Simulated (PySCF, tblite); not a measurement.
# C4H6O2: protonation, part 2 of 4

tblite 0.8.0 and PySCF 2.14.0. Atoms count from 0. Earlier steps stand in the parts before.

## 8. Harmonic vibrations with GFN2-xTB

What the job is given:

```
{"job": {"kind": "ir", "xc": "GFN2-xTB", "basis": "xTB"}, "charge": 1, "multiplicity": 1}
O      2.322645     0.754400    -1.086178
C      1.169463     0.477514    -0.634725
C      0.895926    -0.697651     0.224117
C     -0.544086    -0.438869     0.690780
C     -1.042014     0.646929    -0.275245
O      0.144650     1.187620    -0.894929
H      0.992729    -1.607409    -0.378804
H      1.623757    -0.787408     1.031816
H     -1.162654    -1.330651     0.641062
H     -0.556792    -0.076208     1.717662
H     -1.674156     0.259130    -1.078683
H     -1.560290     1.473891     0.211993
H      2.392572     1.546840    -1.656078
```

The program printed:

```text
mode    cm-1     km/mol
  1      88.8      1.68
  2     225.0      1.35
  3     408.0     17.56
  4     491.8     14.08
  5     621.0      0.28
  6     685.1      5.68
  7     704.0    225.32
  8     804.2     32.57
  9     879.9      4.94
 10     917.1      2.78
 11     945.4    102.72
 12     990.1     22.66
 13    1030.1      3.12
 14    1075.0      7.92
 15    1106.2     51.49
 16    1117.9     46.03
 17    1147.4      2.81
 18    1171.2      2.61
 19    1227.9      6.20
 20    1259.6     60.99
 21    1295.0      6.93
 22    1372.5    172.68
 23    1428.5     50.98
 24    1440.7    110.90
 25    1474.9     24.96
 26    1559.7    633.47
 27    2942.8     15.64
 28    2972.8      0.38
 29    3005.7     15.39
 30    3007.7      5.22
 31    3031.4      0.16
 32    3060.6      0.40
 33    3304.0    198.48
ZPE 279.879  H(298)-E 296.823  G(298)-E 203.962 kJ/mol  S 311.46 J/(mol K)
```

The strongest bands and the atoms that carry them (share of the mass-weighted mode):

```
cm⁻¹  km/mol                                 atoms
 704   225.3                     H12 76 %, O0 12 %
 945   102.7            O5 28 %, C4 26 %, H12 19 %
1106    51.5  H12 21 %, O0 11 %, O5 11 %, H11 11 %
1260    61.0           H11 26 %, H10 25 %, C4 17 %
1372   172.7             H7 38 %, H6 36 %, C2 10 %
1441   110.9           H11 29 %, H10 28 %, C1 17 %
1560   633.5                      C1 70 %, O0 19 %
3304   198.5                              H12 94 %
```

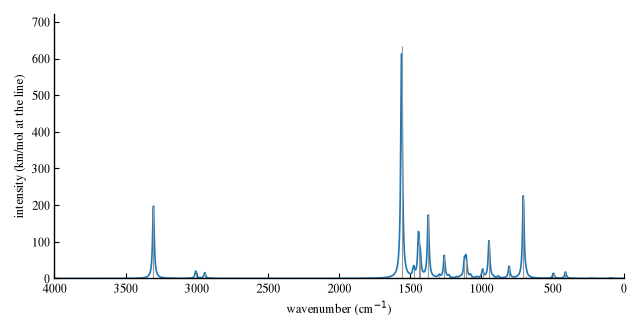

The infrared spectrum from these modes, unscaled. Lines are broadened to a width of 14 cm⁻¹ (Lorentzian).

## 9. Optimising the geometry at PBE0-D3(BJ)/def2-SVP

This step treats C₄H₇O₂+, `[OH+]=C1CCCO1`.

The job, as its differences from that of step 8:

```diff
@@ -1,2 +1,2 @@
-{"job": {"kind": "ir", "xc": "GFN2-xTB", "basis": "xTB"}, "charge": 1, "multiplicity": 1}
+{"job": {"xc": "PBE0", "basis": "def2-SVP", "d3": "d3bj", "grid": 1, "kind": "geom"}, "charge": 1, "multiplicity": 1}
 O      2.322645     0.754400    -1.086178
```

The program printed:

```text
step   0  E = -306.26889758  max force = 0.016544
step   1  E = -306.27053865  max force = 0.001817
step   2  E = -306.27068626  max force = 0.001131
step   3  E = -306.27069771  max force = 0.000387
optimisation converged
```

It took 19 s on 1 thread of Arm Neoverse V1, shared host.

The steps of the relaxation:

```
step  energy from step 0 (eV)  largest force component (eV/Å)
   0                   0.0000                          0.8507
   1                  -0.0447                          0.0934
   2                  -0.0487                          0.0582
   3                  -0.0490                          0.0199
```

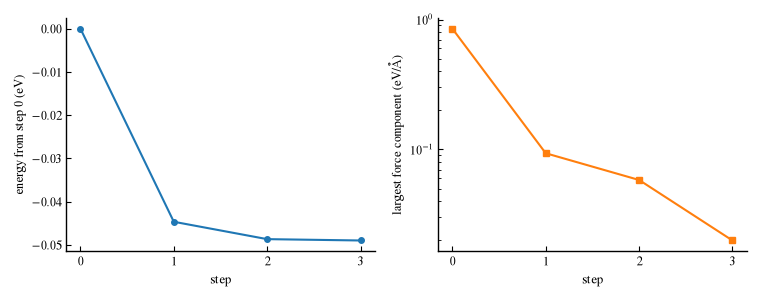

Energy and force, step by step.

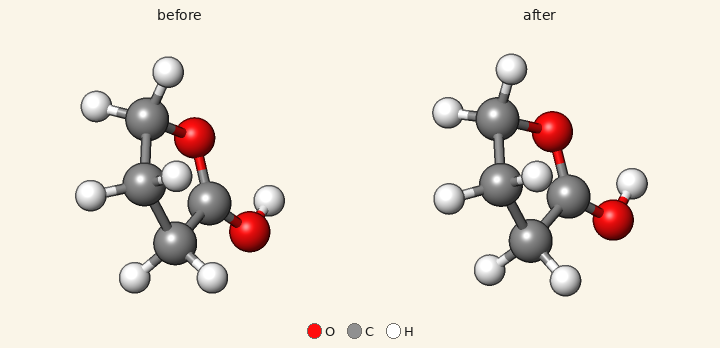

The geometry before (left) and after (right).

Close pairs (by a distance rule), those that changed most:

```
  bond  before (Å)  after (Å)  change (Å)
 C4–O5       1.444      1.480      +0.036
 C3–C4       1.536      1.524      -0.012
 C2–H6       1.096      1.107      +0.011
 C3–H8       1.086      1.097      +0.011
 C3–H9       1.089      1.100      +0.010
 C2–H7       1.091      1.099      +0.009
C4–H10       1.093      1.099      +0.006
C4–H11       1.091      1.096      +0.005
```

The final coordinates are the input of the step that follows.

```
                         at the end point                value
  point group (found at 0.08 Å tolerance)                   C1
rotational constants (GHz, main isotopes)  7.349, 3.458, 2.493
```

## 10. Harmonic vibrations (C₄H₇O₂+, [OH+]=C1CCCO1): PBE0-D3(BJ)/def2-SVP

What the job is given:

```
{"job": {"xc": "PBE0", "basis": "def2-SVP", "d3": "d3bj", "grid": 2, "kind": "hessian"}, "charge": 1, "multiplicity": 1}
O      2.285756     0.955588    -0.996554
C      1.150609     0.559491    -0.585387
C      0.926288    -0.699586     0.155118
C     -0.487653    -0.480067     0.702949
C     -1.084077     0.528442    -0.271510
O      0.099710     1.234836    -0.808737
H      0.992409    -1.522778    -0.582135
H      1.714814    -0.881012     0.899527
H     -1.078048    -1.403486     0.750840
H     -0.441872    -0.056817     1.716765
H     -1.580764     0.084427    -1.145970
H     -1.725384     1.300002     0.168949
H      2.246484     1.796234    -1.494205
```

The program printed:

```text
coarse grid: 10856 points
cycle   1  E = -306.1214489240  dE =  1.319e+00  |g| = 6.911e-01  |ddm| = 3.698e+00
cycle   2  E = -306.0288135145  dE =  9.264e-02  |g| = 1.008e+00  |ddm| = 1.392e+00
cycle   3  E = -306.2149296386  dE = -1.861e-01  |g| = 7.469e-02  |ddm| = 8.271e-01
cycle   4  E = -306.2159222520  dE = -9.926e-04  |g| = 3.157e-02  |ddm| = 9.549e-02
cycle   5  E = -306.2161509924  dE = -2.287e-04  |g| = 6.764e-03  |ddm| = 3.588e-02
cycle   6  E = -306.2161573359  dE = -6.343e-06  |g| = 4.129e-03  |ddm| = 7.489e-03
cycle   7  E = -306.2161604288  dE = -3.093e-06  |g| = 5.057e-04  |ddm| = 3.375e-03
final grid: 104856 points
cycle   8  E = -306.2706239957  dE = -1.745e-05  |g| = 1.086e-02  |ddm| = 2.515e-02
cycle   9  E = -306.2705962806  dE =  2.772e-05  |g| = 1.630e-02  |ddm| = 2.125e-02
cycle  10  E = -306.2706475771  dE = -5.130e-05  |g| = 1.224e-03  |ddm| = 1.295e-02
cycle  11  E = -306.2706478930  dE = -3.159e-07  |g| = 2.894e-04  |ddm| = 1.218e-03
cycle  12  E = -306.2706479056  dE = -1.260e-08  |g| = 1.297e-04  |ddm| = 2.979e-04
cycle  13  E = -306.2706479088  dE = -3.211e-09  |g| = 2.005e-05  |ddm| = 1.123e-04
cycle  14  E = -306.2706479089  dE = -7.890e-11  |g| = 4.901e-06  |ddm| = 2.220e-05
converged SCF energy = -306.2706479089

mode    cm-1
  1     159.0
  2     234.0
  3     441.7
  4     511.4
  5     633.1
  6     686.2
  7     722.9
  8     819.9
  9     887.4
 10     916.0
 11     951.9
 12     965.4
 13    1048.0
 14    1088.6
 15    1188.1
 16    1198.8
 17    1234.3
 18    1236.7
 19    1291.9
 20    1330.4
 21    1370.0
 22    1401.9
 23    1465.9
 24    1488.0
 25    1594.1
 26    1724.9
 27    3062.3
 28    3117.7
 29    3130.0
 30    3162.0
 31    3190.4
 32    3221.3
 33    3713.2
ZPE 294.209  H(298)-E 310.501  G(298)-E 219.029 kJ/mol  S 306.80 J/(mol K)
```

Wall time 3.8 min (1 thread of Arm Neoverse V1, shared host); peak memory 1.7 GiB.

Zero-point energy 294.21 kJ/mol (xTB gave 279.88).

## 11. Single point (C4H7O2+, [OH+]=C1CCCO1): wB97X-D3(BJ)/def2-TZVP

Geometry: PBE0-D3(BJ)/def2-SVP.

The job, as its differences from that of step 10:

```diff
@@ -1,2 +1,2 @@
-{"job": {"xc": "PBE0", "basis": "def2-SVP", "d3": "d3bj", "grid": 2, "kind": "hessian"}, "charge": 1, "multiplicity": 1}
+{"job": {"kind": "sp", "xc": "wB97X", "basis": "def2-TZVP", "d3": "d3bj", "grid": 2}, "charge": 1, "multiplicity": 1}
 O      2.285756     0.955588    -0.996554
```

The program printed:

```text
coarse grid: 10856 points
cycle   1  E = -306.9359773342  dE =  1.682e+00  |g| = 7.826e-01  |ddm| = 2.611e+00
cycle   2  E = -306.9565738587  dE = -2.060e-02  |g| = 8.113e-01  |ddm| = 9.171e-01
cycle   3  E = -307.0639075814  dE = -1.073e-01  |g| = 6.915e-02  |ddm| = 3.747e-01
cycle   4  E = -307.0647499468  dE = -8.424e-04  |g| = 3.038e-02  |ddm| = 7.799e-02
cycle   5  E = -307.0649260905  dE = -1.761e-04  |g| = 9.955e-03  |ddm| = 3.510e-02
cycle   6  E = -307.0649431366  dE = -1.705e-05  |g| = 4.171e-03  |ddm| = 9.106e-03
cycle   7  E = -307.0649463635  dE = -3.227e-06  |g| = 7.426e-04  |ddm| = 3.893e-03
final grid: 104856 points
cycle   8  E = -307.0565654058  dE = -5.308e-05  |g| = 5.769e-03  |ddm| = 3.565e-02
cycle   9  E = -307.0565653248  dE =  8.101e-08  |g| = 5.922e-03  |ddm| = 5.926e-03
cycle  10  E = -307.0565708488  dE = -5.524e-06  |g| = 5.082e-04  |ddm| = 2.799e-03
cycle  11  E = -307.0565708880  dE = -3.921e-08  |g| = 3.159e-04  |ddm| = 5.199e-04
cycle  12  E = -307.0565709069  dE = -1.887e-08  |g| = 6.366e-05  |ddm| = 2.131e-04
cycle  13  E = -307.0565709079  dE = -9.873e-10  |g| = 2.807e-05  |ddm| = 6.135e-05
converged SCF energy = -307.0565709079
```

Run time: 13 s. Hardware: 1 thread of Arm Neoverse V1, shared host; peak memory 0.77 GiB.

## 12. Optimising the geometry with GFN2-xTB

This step treats C₄H₇O₂+, `O=C1CCC[OH+]1`.

What the job is given:

```
{"job": {"kind": "relax", "xc": "GFN2-xTB", "basis": "xTB"}, "charge": 1, "multiplicity": 1}
O      2.210700     0.925800    -1.101800
C      1.134300     0.569400    -0.690300
C      0.855100    -0.698800     0.138000
C     -0.518800    -0.368700     0.732200
C     -1.116800     0.560800    -0.273200
O     -0.016600     1.243500    -0.866700
H      0.790500    -1.528900    -0.586100
H      1.662000    -0.892700     0.846200
H     -1.137000    -1.272200     0.930800
H     -0.396400     0.137600     1.718200
H     -1.654700     0.013300    -1.087800
H     -1.806400     1.307300     0.136300
H     -0.276300     1.048100    -1.775700
```

The program printed:

```text
step      E/eV     max force
  0    -537.54124    6.160
  1    -537.96751    4.816
  2    -538.10888    4.388
  3    -538.24920    1.330
  4    -538.31518    0.819
  5    -538.37943    1.236
  6    -538.42061    0.893
  7    -538.44354    0.462
  8    -538.46005    0.254
  9    -538.47140    0.327
 10    -538.47813    0.234
 11    -538.48314    0.191
 12    -538.48771    0.185
 13    -538.49216    0.190
 14    -538.49625    0.145
 15    -538.49962    0.136
 16    -538.50213    0.136
 17    -538.50418    0.132
 18    -538.50639    0.157
 19    -538.50918    0.188
 20    -538.51269    0.202
 21    -538.51711    0.187
 22    -538.52247    0.239
 23    -538.52828    0.236
 24    -538.53351    0.247
 25    -538.53558    0.388
 26    -538.54133    0.174
 27    -538.54488    0.206
 28    -538.54907    0.132
 29    -538.55113    0.108
 30    -538.55296    0.100
 31    -538.55412    0.115
 32    -538.55529    0.087
 33    -538.55615    0.077
 34    -538.55675    0.069
 35    -538.55715    0.063
 36    -538.55743    0.041
 37    -538.55758    0.028
 38    -538.55766    0.031
 39    -538.55771    0.026
 40    -538.55776    0.020
 41    -538.55780    0.014
 42    -538.55782    0.012
 43    -538.55784    0.011
 44    -538.55785    0.010
 45    -538.55788    0.016
 46    -538.55791    0.022
 47    -538.55796    0.020
 48    -538.55800    0.018
 49    -538.55803    0.015
 50    -538.55808    0.024
 51    -538.55813    0.028
 52    -538.55817    0.020
 53    -538.55821    0.018
 54    -538.55824    0.019
 55    -538.55828    0.026
 56    -538.55832    0.025
 57    -538.55835    0.018
 58    -538.55837    0.011
 59    -538.55838    0.010
```

Step by step: (not every step is listed)

```
step  energy from step 0 (eV)  largest force (eV/Å)
   0                   0.0000                6.1599
   1                  -0.4263                4.8157
   2                  -0.5676                4.3879
   3                  -0.7080                1.3299
   4                  -0.7739                0.8193
   5                  -0.8382                1.2356
   6                  -0.8794                0.8927
   7                  -0.9023                0.4616
   8                  -0.9188                0.2542
  12                  -0.9465                0.1849
  16                  -0.9609                0.1362
  20                  -0.9715                0.2017
  24                  -0.9923                0.2474
  28                  -1.0078                0.1321
  32                  -1.0140                0.0872
  36                  -1.0162                0.0415
  40                  -1.0165                0.0205
  44                  -1.0166                0.0100
  48                  -1.0168                0.0183
  52                  -1.0169                0.0200
  54                  -1.0170                0.0193
  55                  -1.0170                0.0262
  56                  -1.0171                0.0250
  57                  -1.0171                0.0182
  58                  -1.0171                0.0106
  59                  -1.0171                0.0097
```

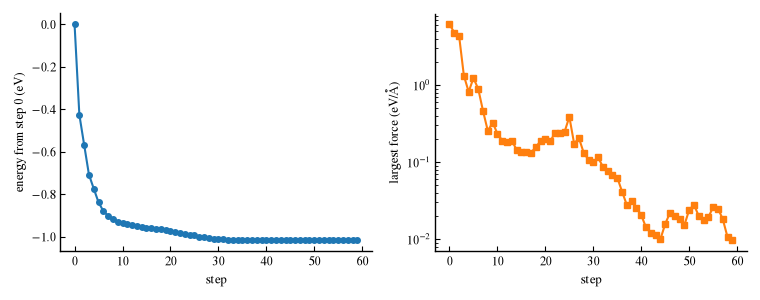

Energy and largest force along the relaxation.

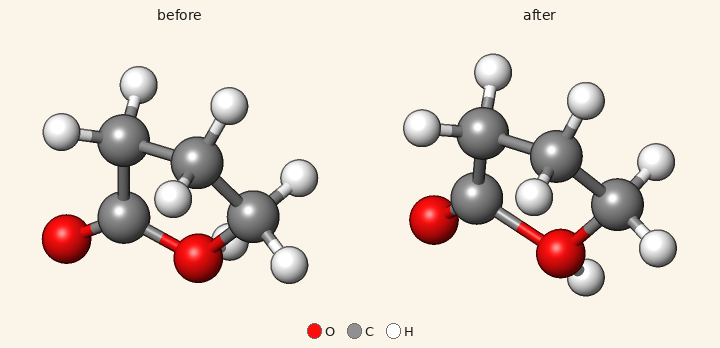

Before and after, at one scale.

Close pairs (by a distance rule), those that changed most:

```
  bond  before (Å)  after (Å)  change (Å)
 C1–O5       1.345      1.604      +0.259
 C1–C2       1.540      1.462      -0.078
 O0–C1       1.206      1.153      -0.053
 C3–C4       1.494      1.525      +0.031
 C3–H8       1.113      1.087      -0.026
C4–H10       1.119      1.093      -0.026
 C3–H9       1.115      1.090      -0.025
 C4–O5       1.424      1.448      +0.023
```

The next job starts from the end point, and lists it.

## 13. Vibrational analysis with GFN2-xTB

What the job is given:

```
{"job": {"kind": "ir", "xc": "GFN2-xTB", "basis": "xTB"}, "charge": 1, "multiplicity": 1}
O      2.154024     0.750656    -1.349721
C      1.255609     0.377015    -0.730288
C      0.859855    -0.706463     0.168733
C     -0.513627    -0.363438     0.756551
C     -1.175357     0.482318    -0.325786
O     -0.070592     1.275024    -0.822917
H      0.830602    -1.629424    -0.422763
H      1.629758    -0.850428     0.930694
H     -1.096979    -1.250808     0.986564
H     -0.396116     0.218859     1.670050
H     -1.597293    -0.131148    -1.126339
H     -1.934731     1.157899     0.070199
H     -0.215541     1.714447    -1.684796
```

The program printed:

```text
mode    cm-1     km/mol
  1     115.8     13.91
  2     217.2      2.55
  3     347.6    213.59
  4     462.5     25.04
  5     480.2     98.22
  6     509.5     67.01
  7     598.2     39.57
  8     687.8     57.85
  9     823.3     38.13
 10     882.5      6.96
 11     918.6      1.20
 12     976.1    119.46
 13    1004.5     57.82
 14    1022.6     18.62
 15    1074.7     49.72
 16    1082.2     16.18
 17    1120.5     13.12
 18    1168.7      4.92
 19    1184.7     19.47
 20    1256.0     30.83
 21    1283.6      9.85
 22    1312.4      5.31
 23    1369.7     60.92
 24    1438.6     14.86
 25    1460.3     17.45
 26    2033.9    544.21
 27    2936.4     13.66
 28    2984.5      3.67
 29    2990.3     22.15
 30    3017.6      2.91
 31    3030.8      0.24
 32    3062.3      0.78
 33    3285.6    139.69
ZPE 275.974  H(298)-E 293.905  G(298)-E 199.478 kJ/mol  S 316.71 J/(mol K)
```

Which atoms move in the most intense modes:

```
cm⁻¹  km/mol                                atoms
 348   213.6            O5 52 %, C1 23 %, O0 12 %
 480    98.2                     C1 39 %, O0 30 %
 510    67.0  O0 20 %, H12 17 %, O5 16 %, C2 13 %
 688    57.9                    H12 54 %, O5 18 %
 976   119.5            C2 32 %, C1 18 %, H8 13 %
1370    60.9                     H7 47 %, H6 44 %
2034   544.2                     C1 62 %, O0 37 %
3286   139.7                             H12 94 %
```

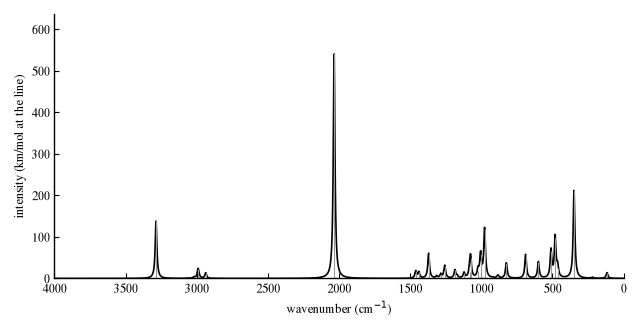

The infrared spectrum from these modes, unscaled. Lines are broadened to a width of 14 cm⁻¹ (Lorentzian).

## 14. Optimising the geometry at PBE0-D3(BJ)/def2-SVP

This step treats C4H7O2+, `O=C1CCC[OH+]1`.

The job, as its differences from that of step 13:

```diff
@@ -1,2 +1,2 @@
-{"job": {"kind": "ir", "xc": "GFN2-xTB", "basis": "xTB"}, "charge": 1, "multiplicity": 1}
+{"job": {"xc": "PBE0", "basis": "def2-SVP", "d3": "d3bj", "grid": 1, "kind": "geom"}, "charge": 1, "multiplicity": 1}
 O      2.154024     0.750656    -1.349721
```

The program printed:

```text
step   0  E = -306.23321257  max force = 0.014878
step   1  E = -306.23518928  max force = 0.003705
step   2  E = -306.23532031  max force = 0.001016
step   3  E = -306.23534425  max force = 0.000753
step   4  E = -306.23533593  max force = 0.000535
step   5  E = -306.23533403  max force = 0.000425
step   6  E = -306.23533915  max force = 0.000289
step   7  E = -306.23534404  max force = 0.000284
optimisation converged
```

Run time: 38 s. Hardware: 1 thread of Arm Neoverse V1, shared host.

Along the way:

```
step  energy from step 0 (eV)  largest force component (eV/Å)
   0                   0.0000                          0.7651
   1                  -0.0538                          0.1905
   2                  -0.0574                          0.0522
   3                  -0.0580                          0.0387
   4                  -0.0578                          0.0275
   5                  -0.0577                          0.0219
   6                  -0.0579                          0.0149
   7                  -0.0580                          0.0146
```

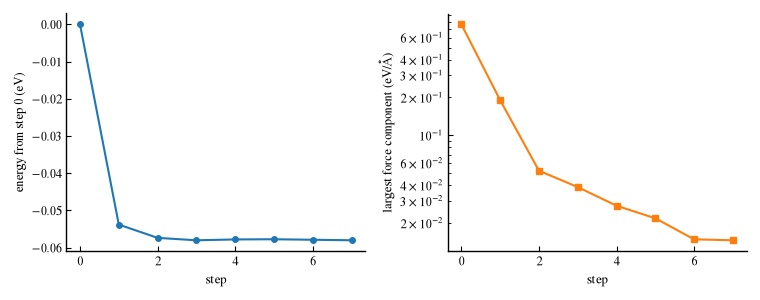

Energy and force, step by step.

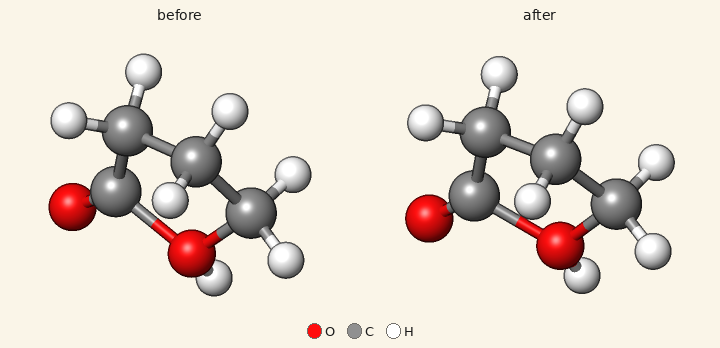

Before and after, at one scale.

Distances of close pairs at the start and the end, largest changes first:

```
 bond  before (Å)  after (Å)  change (Å)
C1–C2       1.462      1.479      +0.017
C1–O5       1.604      1.619      +0.014
C4–O5       1.448      1.460      +0.012
C3–H8       1.087      1.097      +0.011
C3–H9       1.090      1.100      +0.010
C2–H6       1.097      1.107      +0.010
C2–H7       1.093      1.100      +0.008
C2–C3       1.533      1.526      -0.007
```

The final coordinates are the input of the step that follows.

```
                         at the end point                value
  point group (found at 0.08 Å tolerance)                   C1
rotational constants (GHz, main isotopes)  6.754, 3.385, 2.404
```

(Continued in part 3 of 4.)
